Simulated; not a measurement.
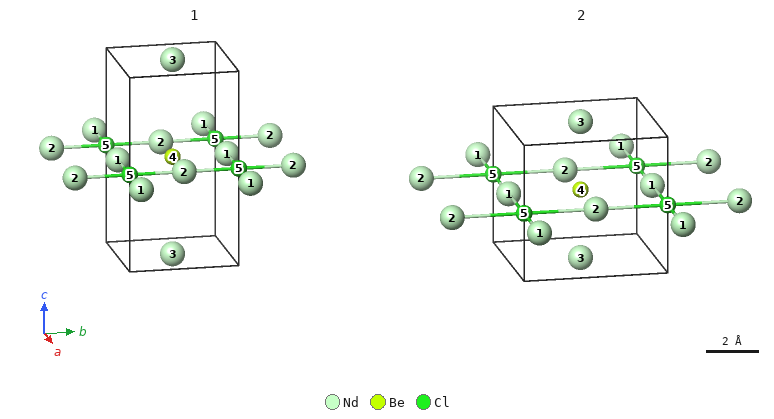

Two geometries of crystalline Nd3BeCl (a generated structure, set up in P4/mmm) (coarse preliminary run), drawn at one scale. One is the start of a relaxation, the other its converged end. Style: ball-and-stick. Shown: the cell of the calculation, slightly off an axis.

The calculation used DFT PBE, scalar-relativistic, plane waves, PAW; 4f electrons in the core of a trivalent norm-conserving potential. (plane-wave cutoff 660 eV; k-point mesh 4 × 4 × 2; occupations gaussian; smearing width 0.1 eV; no spin polarisation; cell and atoms relaxed; force threshold 0.04 eV/Å; at most 70 steps)

### Which geometry has the lower energy?

Structure 2 is the relaxed one. After 11 accepted moves (13 points after the start) the energy has fallen by 3242 meV per atom. All forces vanish by symmetry, so only the cell relaxes. Pressure: 48.70 GPa at the start and −0.01 GPa at the end. The SCF was repeated twice at an unchanged geometry on a basis and grid sized afresh for the cell, which shifted the energy by 58.5 meV per atom at most. The atoms keep their places relative to the cell (all moves are under 0.005 Å). Cell: a = b 4.300 → 5.659 Å (+31.6 %), c 7.774 → 5.440 Å (−30.0 %). Volume +21.2 %. Among the contacts that change: Nd3–Be4 3.887 → 2.720 Å, Nd1–Nd2 3.041 → 4.002 Å, Nd1–Cl5 2.150 → 2.830 Å, Nd1–Be4 2.150 → 2.830 Å. The space group stays P4/mmm (No. 123). The run took 3.2 min on 1 thread of Intel(R) Xeon(R) Processor @ 2.50GHz (Skylake/Cascade Lake), on a shared host, peak memory 0.5 GiB.

Limits of the set-up: the k-point mesh may be coarse for a cell with partly filled bands; without a dispersion correction the spacing of layers or molecules that only dispersion holds together is unreliable.
